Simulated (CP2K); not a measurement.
# Inner-shell spectrum of 4-aminopyridine

Aim: the absorption lines of gas-phase 4-aminopyridine (N K edge), atom by atom, and how they depend on functional, basis and the core-level correction.

Program: CP2K 2026.2. Level of theory: linear-response TDDFT with core-valence separation, all-electron GAPW. Results are calculated unless marked as measured.

### 1. Starting point

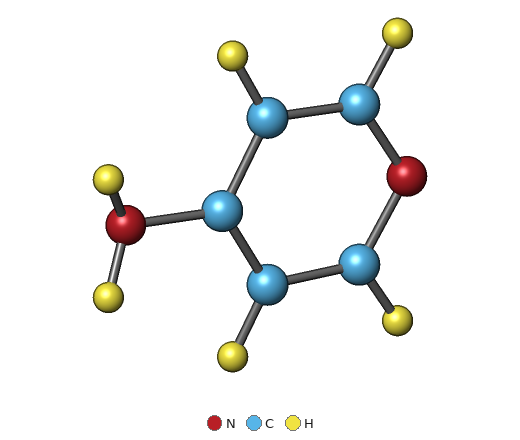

The cell as given, tilted (nitrogen red, carbon blue, hydrogen yellow).

Bond lengths: N1–C2 1.400 Å, C2–C3 1.392 Å, C3–C4 1.387 Å, C4–N5 1.349 Å, N5–C6 1.349 Å, C2–C7 1.392 Å, C6–C7 1.387 Å, N1–H8 1.015 Å, N1–H9 1.015 Å, C3–H10 1.084 Å, C4–H11 1.086 Å, C6–H12 1.086 Å, C7–H13 1.084 Å. Angles: N1–C2–C3 120.4°, N1–C2–C7 120.4°, C3–C2–C7 118.2°, C2–N1–H8 114.1°, C2–N1–H9 114.1°, H8–N1–H9 112.2°, C2–C3–C4 118.8°, C2–C3–H10 121.4°, C4–C3–H10 119.9°, C3–C4–N5 123.9°, C3–C4–H11 120.9°, N5–C4–H11 115.2°, C4–N5–C6 116.3°, N5–C6–C7 123.9°.

### 2. Geometry

The start structure is a rough guess, built from the bonding pattern.

run.inp

```
&GLOBAL
  PROJECT mol
  RUN_TYPE GEO_OPT
  PRINT_LEVEL LOW
  PREFERRED_DIAG_LIBRARY SCALAPACK
&END GLOBAL
&MOTION
  &GEO_OPT
    OPTIMIZER BFGS
    MAX_ITER 60
    MAX_FORCE 6.0E-4
    MAX_DR 6.0E-3
    RMS_DR 3.0E-3
  &END GEO_OPT
&END MOTION
&FORCE_EVAL
  &DFT
    BASIS_SET_FILE_NAME BASIS_MOLOPT_UZH
    POTENTIAL_FILE_NAME POTENTIAL_UZH
    CHARGE 0
    &MGRID
      CUTOFF 320
      REL_CUTOFF 40
    &END MGRID
    &SCF
      EPS_SCF 1.0E-6
      MAX_SCF 60
    &END SCF
    &XC
      &XC_FUNCTIONAL PBE
      &END XC_FUNCTIONAL
    &END XC
  &END DFT
  &SUBSYS
    &CELL
      ABC 12 12 12
      PERIODIC XYZ
    &END CELL
    &TOPOLOGY
      &CENTER_COORDINATES
      &END CENTER_COORDINATES
    &END TOPOLOGY
    &COORD
      N     2.050600   -0.243400    0.387700
      C     0.696300   -0.054000    0.086700
      C    -0.016600    0.990200    0.669500
      C    -1.381700    1.075200    0.441200
      N    -2.078700    0.181200   -0.290200
      C    -1.378200   -0.857400   -0.790800
      C    -0.012900   -1.024900   -0.615100
      H     2.550800   -0.809400   -0.290800
      H     2.548200    0.612000    0.615300
      H     0.473200    1.729500    1.292100
      H    -1.968600    1.885300    0.864000
      H    -1.962200   -1.584200   -1.347700
      H     0.479900   -1.900100   -1.021700
    &END COORD
    &KIND N
      BASIS_SET TZV2P-MOLOPT-PBE-GTH-q5
      POTENTIAL GTH-PBE-q5
    &END KIND
    &KIND C
      BASIS_SET TZV2P-MOLOPT-PBE-GTH-q4
      POTENTIAL GTH-PBE-q4
    &END KIND
    &KIND H
      BASIS_SET TZV2P-MOLOPT-PBE-GTH-q1
      POTENTIAL GTH-PBE-q1
    &END KIND
  &END SUBSYS
&END FORCE_EVAL
```

Command:

```console
$ OMP_NUM_THREADS=2 cp2k.psmp -i run.inp -o run.out
```

Numbers of over 12 decimals in the logs are rounded to 6 here.

Output:

```text
 [... set-up and first SCF ...]
    16 DIIS/Diag.  0.11E-05    1.8     0.00000085       -51.8927506341 -6.67E-12
  *** SCF run converged in    16 steps ***
  Electronic density on regular grids:        -35.9999999999        0.0000000001
  Core density on regular grids:               35.9999999975       -0.0000000025
  Total charge density on r-space grids:       -0.0000000024
  Total charge density g-space grids:          -0.0000000024
  Overlap energy of the core charge distribution:               2.81138e-06
[...]
Total charge density on r-space grids:       -0.0000000023
  Total charge density g-space grids:          -0.0000000023
  Overlap energy of the core charge distribution:               2.34643e-06
  Self energy of the core charge distribution:               -124.791425
  Core Hamiltonian energy:                                     38.466894
  Hartree energy:                                              50.332932
  Exchange-correlation energy:                                -15.903267
  Total energy:                                               -51.894864
 ENERGY| Total FORCE_EVAL ( QS ) energy [hartree]            -51.894864
```

Elapsed: 5.1 min, on 2 threads of Arm Neoverse N1, shared host; peak memory 0.99 GiB; 8.8 min of CPU time.

The optimisation converged. Bond lengths (Å): N1–C2 1.385, C2–C3 1.408, C2–C7 1.408, C3–C4 1.393, C4–N5 1.348, N5–C6 1.348, C6–C7 1.393, N–H 1.014, C–H 1.091 to 1.094.

### 3. N K edge, PBEh(45%), aug-cc-pVDZ

One atom of each bonding pattern is excited: N1 (bonded to C and 2 H) and N5 (bonded to 2 C).

run.inp

```
&GLOBAL
  PROJECT mol
  RUN_TYPE ENERGY
  PRINT_LEVEL LOW
  PREFERRED_DIAG_LIBRARY SCALAPACK
&END GLOBAL
&FORCE_EVAL
  &DFT
    BASIS_SET_FILE_NAME EMSL_BASIS_SETS
    POTENTIAL_FILE_NAME POTENTIAL
    AUTO_BASIS RI_XAS MEDIUM
    CHARGE 0
    &MGRID
      CUTOFF 300
      REL_CUTOFF 50
      NGRIDS 5
    &END MGRID
    &QS
      METHOD GAPW
    &END QS
    &POISSON
      PERIODIC NONE
      PSOLVER WAVELET
    &END POISSON
    &SCF
      SCF_GUESS ATOMIC
      EPS_SCF 1.0E-07
      MAX_SCF 60
    &END SCF
    &XC
      &XC_FUNCTIONAL
        &HYB_GGA_XC_PBEH
          _BETA 0.45
        &END HYB_GGA_XC_PBEH
      &END XC_FUNCTIONAL
      &HF
        FRACTION 0.45
        &MEMORY
          MAX_MEMORY 6000
        &END MEMORY
      &END HF
    &END XC
    &XAS_TDP
      &DONOR_STATES
        DEFINE_EXCITED BY_INDEX
        ATOM_LIST 1 5
        STATE_TYPES 1s 1s
        N_SEARCH 7
        LOCALIZE
      &END DONOR_STATES
      TAMM_DANCOFF T
      N_EXCITED 30
      GRID N 150 200
      &KERNEL
        RI_REGION 3
        &XC_FUNCTIONAL
          &HYB_GGA_XC_PBEH
            _BETA 0.45
          &END HYB_GGA_XC_PBEH
        &END XC_FUNCTIONAL
        &EXACT_EXCHANGE
          FRACTION 0.45
        &END EXACT_EXCHANGE
      &END KERNEL
    &END XAS_TDP
    &LOCALIZE
    &END LOCALIZE
  &END DFT
  &SUBSYS
    &CELL
      ABC 13 13 13
      PERIODIC NONE
    &END CELL
    &TOPOLOGY
      &CENTER_COORDINATES
      &END CENTER_COORDINATES
    &END TOPOLOGY
    &COORD
      N     2.060736   -0.231934    0.359530
      C     0.705198   -0.078568    0.122194
      C    -0.021172    0.998838    0.664312
      C    -1.394937    1.068990    0.445229
      N    -2.107130    0.170273   -0.262718
      C    -1.397236   -0.852613   -0.779104
      C    -0.023843   -1.024928   -0.622888
      H     2.575136   -0.842530   -0.265947
      H     2.576935    0.591743    0.649014
      H     0.480652    1.767724    1.253320
      H    -1.963870    1.902451    0.866148
      H    -1.967032   -1.585331   -1.357225
      H     0.476562   -1.884115   -1.071863
    &END COORD
    &KIND N
      BASIS_SET aug-cc-pVDZ
      POTENTIAL ALL
    &END KIND
    &KIND C
      BASIS_SET aug-cc-pVDZ
      POTENTIAL ALL
    &END KIND
    &KIND H
      BASIS_SET aug-cc-pVDZ
      POTENTIAL ALL
    &END KIND
  &END SUBSYS
&END FORCE_EVAL
```

Output:

```text
[banner, memory and clock lines left out]
 [... set-up lines ...]
 [... banner ...]
 TOTAL NUMBERS AND MAXIMUM NUMBERS
  Total number of            - Atomic kinds:                                   3
                             - Atoms:                                         13
                             - Shell sets:                                    86
                             - Shells:                                        93
                             - Primitive Cartesian functions:                161
                             - Cartesian basis functions:                    229
                             - Spherical basis functions:                    215
  Maximum angular momentum of the orbital basis functions:                     2
 SCF PARAMETERS         Density guess:                                    ATOMIC
                        max_scf:                                              60
                        max_scf_history:                                       0
                        max_diis:                                              4
                        eps_scf:                                        1.00E-07
                        eps_scf_history:                                0.00E+00
                        eps_diis:                                       1.00E-01
                        eps_eigval:                                     1.00E-05
                        level_shift [a.u.]:                             0.000000
                        Mixing method:                           DIRECT_P_MIXING
                        No outer SCF
 Extrapolation method: initial_guess
 Number of electrons:                                                         50
 Number of occupied orbitals:                                                 25
 Number of molecular orbitals:                                                25
 Number of orbital functions:                                                215
 Number of independent orbital functions:                                    215
 SCF WAVEFUNCTION OPTIMIZATION
  Step     Update method      Time    Convergence         Total energy    Change
     1 P_Mix/Diag. 0.40E+00   32.4     1.51200544      -305.5757158375 -3.06E+02
     2 P_Mix/Diag. 0.40E+00    5.9     0.86977844      -304.4247821781  1.15E+00
     3 P_Mix/Diag. 0.40E+00    5.8     0.52635008      -303.8970797063  5.28E-01
     4 P_Mix/Diag. 0.40E+00    5.8     0.31631872      -303.6432802727  2.54E-01
     5 P_Mix/Diag. 0.40E+00    5.8     0.18894184      -303.5144078609  1.29E-01
     6 P_Mix/Diag. 0.40E+00    5.8     0.11196233      -303.4457749282  6.86E-02
     7 P_Mix/Diag. 0.40E+00    5.7     0.06580814      -303.4078296070  3.79E-02
     8 DIIS/Diag.  0.15E-02    5.8     0.06397943      -303.3862716049  2.16E-02
     9 DIIS/Diag.  0.15E-03    5.8     0.00023224      -303.3557702425  3.05E-02
    10 DIIS/Diag.  0.88E-04    5.8     0.00057376      -303.3557703373 -9.48E-08
    11 DIIS/Diag.  0.14E-03    5.9     0.00020467      -303.3557703723 -3.50E-08
    12 DIIS/Diag.  0.13E-04    5.8     0.00004937      -303.3557703923 -2.00E-08
    13 DIIS/Diag.  0.83E-05    5.8     0.00000458      -303.3557703926 -3.25E-10
    14 DIIS/Diag.  0.40E-05    5.8     0.00000230      -303.3557703927 -5.56E-11
    15 DIIS/Diag.  0.12E-05    6.0     0.00000173      -303.3557703927 -1.71E-11
    16 DIIS/Diag.  0.22E-06    5.8     0.00000044      -303.3557703927 -2.10E-12
    17 DIIS/Diag.  0.20E-06    5.9     0.00000014      -303.3557703927  5.68E-14
    18 DIIS/Diag.  0.10E-06    6.2     0.00000005      -303.3557703927 -1.14E-13
  *** SCF run converged in    18 steps ***
  Electronic density on regular grids:        -36.9244478084       13.0755521916
  Core density on regular grids:               50.0000000000       -0.0000000000
  Hard and soft densities (Lebedev):         -270.9480232881     -257.8724707148
  Total Rho_soft + Rho1_hard - Rho1_soft      -50.0000003816
  Total charge density (r-space):              -0.0000003816
  Total Rho_soft + Rho0_soft (g-space):        -0.0000004507
  Overlap energy of the core charge distribution:               8.91029e-06
  Self energy of the core charge distribution:               -249.625730
  Core Hamiltonian energy:                                    -48.592775
  Hartree energy:                                              95.832448
  Exchange-correlation energy:                                 -9.744297
  Hartree-Fock Exchange energy:                               -18.557177
  GAPW| Exc from hard and soft atomic rho1:                   -14.537762
  GAPW| local Eh = 1 center integrals:                        -58.130486
  Total energy:                                              -303.355770
  !===========================================================================!
  !                              XAS TDP                                      !
  !    Starting TDDFPT driven X-rays absorption spectroscopy calculations     !
  !===========================================================================!
  # Create and initialize the XAS_TDP environment
 LOCALIZE| The spread relative to a set of orbitals is computed
 LOCALIZE| Orbitals to be localized: Those with index between          1 and        7
 LOCALIZE| Spread defined by the Berry phase operator
 LOCALIZE| Optimal unitary transformation generated by Jacobi algorithm
  XAS_TDP| Reference calculation: Restricted Closed-Shell Kohn-Sham
  XAS_TDP| Tamm-Dancoff Approximation (TDA): On
  XAS_TDP| Transition Dipole Representation: VELOCITY
  XAS_TDP| EPS_PGF_XAS: 1.0E-05 (= EPS_PGF_ORB)
  XAS_TDP| EPS_FILTER: 1.0E-10
  XAS_TDP| Radial Grid(s) Info: Kind,  na,  nr
                                   N, 150, 200
  XAS_TDP| RI Region's Radius:  3.00 Ang
  XAS_TDP| XC Kernel Functional(s) used for the kernel:
 [... set-up lines ...]
  XAS_TDP| Exact Exchange Kernel: Yes
  EXACT_EXCHANGE| Scale: 0.450
  EXACT_EXCHANGE| Potential : Coulomb
  EXACT_EXCHANGE| EPS_SCREENING: 1.0E-08
  XAS_TDP| Overlap matrix occupation:  1.00
  # Localizing core orbitals for better identification
    Spread Functional     sum_in -w_i ln(|z_in|^2)    sum_in w_i(1-|z_in|^2)
                          sum_in w_i(1-|z_in|^2)/n
    Initial Spread (Berry) :                11.6422344039       10.7779803272
                                             1.5397114753
    Localization by iterative Jacobi rotation
    Localization  for spin   1 converged in      3 iterations
    Spread Functional     sum_in -w_i ln(|z_in|^2)    sum_in w_i(1-|z_in|^2)
                          sum_in w_i(1-|z_in|^2)/n
    Total Spread (Berry) :                   0.6339772553        0.6333398658
                                             0.0904771237
  # Diagonalize localized MOs wrt the KS matrix in the subspace of each excited
    atom for better donor state identification.
  # Assign the relevant subset of the    7  lowest energy MOs to excited atoms
                    Associated    Associated        Distance to   MO spread (Ang^2)
  Spin  MO index    atom index     atom kind    MO center (Ang)   -w_i ln(|z_ij|^2)
     1         1             1             N          8.468E-05           1.985E-02
     1         2             5             N          1.842E-04           1.985E-02
  # Integrating the xc kernel on the atomic grids ...
      Excited atom, natoms in RI_REGION:
                 1                    8
                 5                    8
  # Computing the RI 3-center Coulomb integrals ...
  # Computing the RI 3-center Exchange integrals for batch    1(/   1) of 2 atoms of kind: N
  # Start of calculations for donor state of type 1s for atom   1 of kind N
    The following localized MO(s) have been associated with the donor state(s)
    based on the overlap with the components of a minimal STO basis:
                                             Spin   MO index     overlap(sum)
                                                1          1          0.99214
    The next best overlap for spin 1 is 0.00000 for MO with index    1
    Mulliken population analysis retricted to the associated MO(s) yields:
                                                  Spin  MO index     charge
                                                     1         1      0.992
    Calculations done:
    First singlet XAS excitation energy (eV):                398.143192
  # Start of calculations for donor state of type 1s for atom   5 of kind N
    The following localized MO(s) have been associated with the donor state(s)
    based on the overlap with the components of a minimal STO basis:
                                             Spin   MO index     overlap(sum)
                                                1          2          0.99213
    The next best overlap for spin 1 is 0.00000 for MO with index    1
    Mulliken population analysis retricted to the associated MO(s) yields:
                                                  Spin  MO index     charge
                                                     1         2      0.992
    Calculations done:
    First singlet XAS excitation energy (eV):                395.157124
  !===========================================================================!
  !     End of TDDFPT driven X-rays absorption spectroscopy calculations      !
  !===========================================================================!
 ENERGY| Total FORCE_EVAL ( QS ) energy [hartree]           -303.355770
```

It took 2.5 min on 2 threads; peak memory 2.3 GiB.

215 basis functions. The leading line of an atom is its first one with 35 % of the strongest within 2.5 eV of its lowest line over the strength cut. The first lines with a strength over 0.0015, states within 0.01 eV together:

| atom | energy (eV) | states | strength, one atom |
| --- | --- | --- | --- |
| N1 (bonded to C and 2 H) | 398.14 | 1 | 0.0071 |
|  | 398.32 | 1 | 0.0133 |
|  | 398.96 | 1 | 0.0225 |
|  | 399.40 | 1 | 0.0035 |
|  | 400.71 | 1 | 0.0105 |
|  | 400.73 | 1 | 0.0043 |
|  | 400.96 | 1 | 0.0054 |
| N5 (bonded to 2 C) | 395.16 | 1 | 0.0494 |
|  | 400.74 | 1 | 0.0038 |
|  | 401.43 | 1 | 0.0021 |
|  | 401.67 | 1 | 0.0018 |
|  | 401.96 | 1 | 0.0020 |
|  | 402.02 | 1 | 0.0016 |
|  | 402.07 | 1 | 0.0041 |

On this uncorrected scale the thresholds (GW2X ionisation energy less its shift, from the run below) lie at N1 401.1 and N5 400.1 eV; lines above them are discretised continuum.

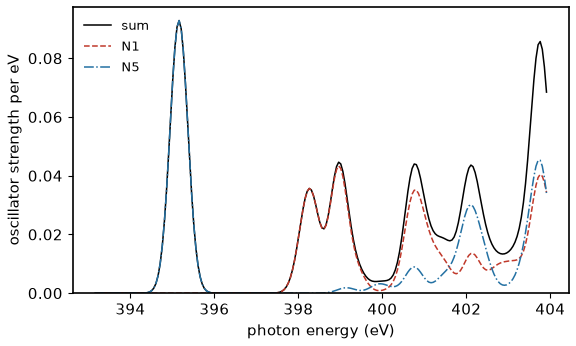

The N K spectrum of all atoms, Gaussian full width 0.5 eV.

### 4. GW2X correction, N K edge

Changed: GW2X switched on. The orbitals of the earlier run with this functional and basis are copied in, so most of the SCF is skipped.

run.inp, as its differences from that of step 3:

```diff
@@ -25,3 +25,3 @@
     &SCF
-      SCF_GUESS ATOMIC
+      SCF_GUESS RESTART
       EPS_SCF 1.0E-07
@@ -64,2 +64,4 @@
       &END KERNEL
+      &GW2X
+      &END GW2X
     &END XAS_TDP
```

Output:

```text
 [... SCF ...]
 Total energy:                                              -303.355770
 [...]
  # Start of calculations for donor state of type 1s for atom   1 of kind N
    The following localized MO(s) have been associated with the donor state(s)
    based on the overlap with the components of a minimal STO basis:
                                             Spin   MO index     overlap(sum)
                                                1          1          0.99214
    The next best overlap for spin 1 is 0.00000 for MO with index    1
    Mulliken population analysis retricted to the associated MO(s) yields:
                                                  Spin  MO index     charge
                                                     1         1      0.992
    - GW2X correction for donor MO with spin  1 and MO index    1:
                             iteration                convergence (eV)
                                     1                       14.065451
                                     2                        3.283256
                                     3                        0.063840
                                     4                        0.000021
      Final GW2X shift for this donor MO (eV):   5.351596
    Calculations done:
    First singlet XAS excitation energy (eV):                403.494785
    Ionization potentials for XPS (GW2X):                    406.489850
  # Start of calculations for donor state of type 1s for atom   5 of kind N
    The following localized MO(s) have been associated with the donor state(s)
    based on the overlap with the components of a minimal STO basis:
                                             Spin   MO index     overlap(sum)
                                                1          2          0.99213
    The next best overlap for spin 1 is 0.00000 for MO with index    1
    Mulliken population analysis retricted to the associated MO(s) yields:
                                                  Spin  MO index     charge
                                                     1         2      0.992
    - GW2X correction for donor MO with spin  1 and MO index    2:
                             iteration                convergence (eV)
                                     1                       13.779768
                                     2                        4.193449
                                     3                        0.124793
                                     4                        0.000089
      Final GW2X shift for this donor MO (eV):   4.688531
    Calculations done:
    First singlet XAS excitation energy (eV):                399.845656
    Ionization potentials for XPS (GW2X):                    404.788443
  !===========================================================================!
  !     End of TDDFPT driven X-rays absorption spectroscopy calculations      !
  !===========================================================================!
 ENERGY| Total FORCE_EVAL ( QS ) energy [hartree]           -301.754705
```

Elapsed: 57 s, on 2 threads; peak memory 2.5 GiB; 1.7 min of CPU time.

The closing ENERGY line (-301.755 Ha) differs from the SCF total energy (-303.356 Ha); it is printed after the GW2X step and isn't used here.

Against PBEh(45%) in aug-cc-pVDZ, the leading lines move by +5.35 eV (N1, to 403.67) and +4.69 eV (N5, to 399.85).

| atom | GW2X shift (eV) | core ionisation energy (eV) | leading line (eV) | term value (eV) |
| --- | --- | --- | --- | --- |
| N1 | 5.35 | 406.49 | 403.67 | 2.82 |
| N5 | 4.69 | 404.79 | 399.85 | 4.94 |

[end of part 1 of 2]

[Banner, clock and machine lines of the logs are left out without a mark of their own.]

[Logs are printed without paths, hosts, clocks, repeated set-up lines and the standing remarks that a program may print on its own settings, such as how far it seeks lower states.]

[Hosts, paths, dates, database ids (printed as entryN), source tags and the programs' standing remarks are cut or masked in the printed files.]
